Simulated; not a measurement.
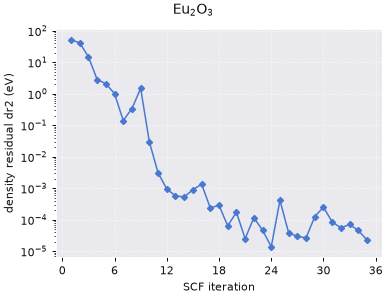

The plot shows the SCF iterations of a calculation: density residual dr2.

The run: Eu2O3 (5 atoms in the cell), by DFT PBE, spin-orbit coupling, plane waves, PAW, molecule in a box; cutoff 420 eV, 1×1×1 k-mesh, Gaussian smearing of 0.01 eV.

> Was self-consistency reached?

It was still iterating, at step 35, when the time limit ended it. The residual wanders between about 1.4 × 10⁻⁵ and 4 × 10⁻⁴ over the last 12 steps, with no lasting fall. The program keeps the magnetisation out of the quasi-Newton mixer until iteration 7 and then restarts the mixer with it.

> What is the residual at the start and at the end?

It starts near 50 and ends near 2 × 10⁻⁵ eV.

The run behind this (5 atoms in its input) was stopped at its time limit after 4.7 min of wall time on 2 threads of Arm Neoverse N1, with a peak memory of 2.4 GiB. The host was shared with other jobs. The program was a development build.
